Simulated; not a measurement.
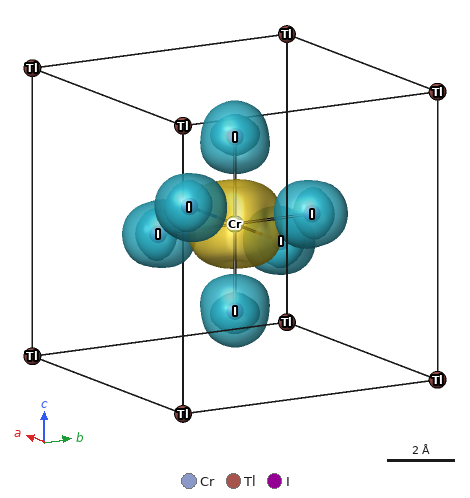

The picture shows: TlCrI6. Isosurfaces of the spin density at +0.02 (yellow) and −0.02 e/Å³ (cyan), seen at an oblique angle. Sticks mark near contacts.

Space group Pm-3m; a structure generated by program, which may or may not match a known phase; spin-polarised.

Theory: DFT PBE, scalar-relativistic, plane waves, PAW.

```xyz
8
Lattice="8.8984 0.0000 0.0000 0.0000 8.8984 0.0000 0.0000 0.0000 8.8984" Properties=species:S:1:pos:R:3 pbc="T T T"
Cr    4.4492    4.4492    4.4492
Tl    0.0000    0.0000    0.0000
I     7.1407    4.4492    4.4492
I     1.7577    4.4492    4.4492
I     4.4492    7.1407    4.4492
I     4.4492    1.7577    4.4492
I     4.4492    4.4492    7.1407
I     4.4492    4.4492    1.7577
```

Describe the spin distribution.

The largest spin moments sit on Cr: +2.7 μB in one cell of 8 atoms, with smaller moments on other sites: I (up to −0.15 μB): parallel main moments, as they must be, since the calculation's own cell holds one magnetic site. The cell of the calculation (8 atoms) carries 1.5 μB of net spin moment.

The PBE cell relaxation behind this (8 atoms in its input) needed 8.3 min on one thread of Intel Xeon Platinum 8488C (Sapphire Rapids), with a peak memory of 1.6 GiB. Command: `dft run input.yaml --threads 1 --pin off --max-ram 2560MiB --backend cpu --events-out ev --progress --plain --runs-dir out`. The host was shared with other jobs. The program was a development build.
